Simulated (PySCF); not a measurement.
# C$_{4}$H$_{7}$ClSi: what the fields show

```xyz
13

Si   -1.8809    0.2803    0.5053
C    -0.4936   -0.6230   -0.4385
C     0.7373    0.2390   -0.6044
C     2.1311   -0.3638   -0.5619
C     1.7607    0.3253    0.4786
Cl    2.0871    0.9269    2.0127
H    -3.0587   -0.5872    0.5637
H    -1.4249    0.5913    1.8594
H    -2.2170    1.5171   -0.2025
H    -0.2185   -1.5366    0.0914
H    -0.8501   -0.9259   -1.4255
H     0.5707    1.1144   -1.2293
H     2.8524   -0.9573   -1.0668
```

Geometry: GFN2-xTB.

Level of theory: PBE0/pcSseg-1, SCF density, gas phase, non-relativistic (PySCF).

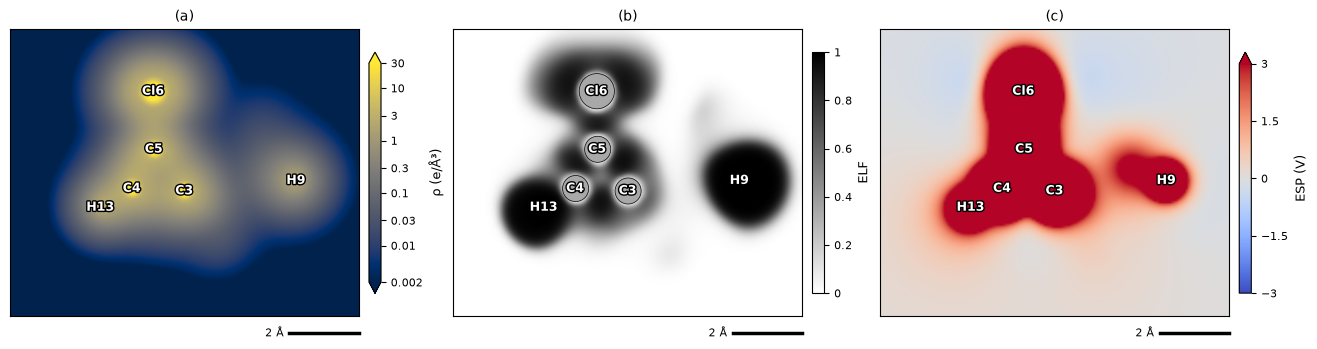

Figure 1. (a) electron density; (b) electron localisation function; (c) electrostatic potential on the plane of atoms C3, C5 and Cl6. Grey discs cover the atomic cores in the ELF map.

Read the bonding off the picture.

Answer. The plane passes through C, Cl and H nuclei. C–C (1.30 Å): ρ at the midpoint is about 2.2 e/Å³; the ELF peaks at about 0.85 between the atoms (a short, multiple covalent bond). C–Cl (1.68 Å): the density is about 1.6 e/Å³ at the midpoint; the ELF peaks at about 0.90 between the atoms; a covalent bond. C–H (1.06 Å): ρ is about 2.1 e/Å³ halfway; the ELF climbs to about 1 towards the hydrogen, as it does in any bond to H; an ordinary covalent bond to hydrogen. C–C (1.49 Å): the density is about 1.6 e/Å³ at the midpoint; the ELF peaks at about 0.80 between the atoms (a shared electron pair). The ELF also peaks beside Cl6, away from the bonds: lone-pair regions. In this plane, outside the dense part of the molecule, the potential is most negative (−0.4 V) near Cl6.

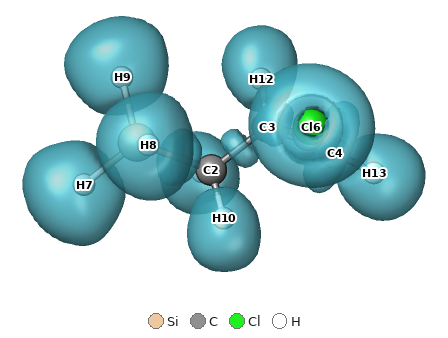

Figure 2. Isosurface of the electron localisation function at 0.8 (cyan), seen from one side. Only the valence region is drawn (cores and ρ < 0.01 e/Å³ removed).

Where are the electrons localised?

Answer. The ELF exceeds this value in four regions between bonded C–C atoms (shared pairs), one region between bonded C–Cl atoms (shared pairs), one region between bonded C–Si atoms (shared pairs), seven regions around hydrogen nuclei and one ring or bowl of non-bonding electrons around Cl.

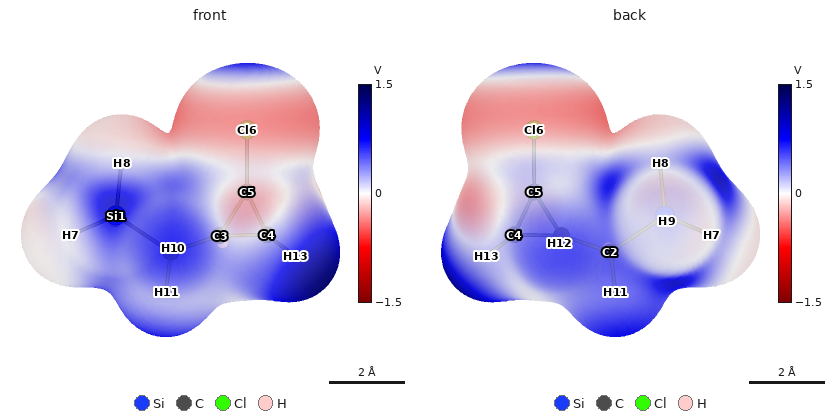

Figure 3. The molecular electrostatic potential painted on the density surface at 0.002 e/bohr³, seen from the front and from behind; red is negative and blue positive.

Which sites attract a positive test charge, and which a negative one?

Answer. A positive charge is drawn to the negative regions and a negative charge to the positive ones. The most negative region (about −0.4 V) lies over Cl6, the most positive (about +1.3 V) over H13. Cl6 shows a σ-hole: about +0.7 V at the tip opposite its bond, against about −0.3 V on its flanks.

What dipole moment does the calculation give?

Answer. Its dipole moment is 1.37 D.

The PBE0/pcSseg-1 NMR shielding run behind this (13 atoms in its input) took 66 s of wall time on one thread of Intel Xeon at 2.5 GHz, with a peak memory of 0.71 GiB. The host was shared with other jobs.
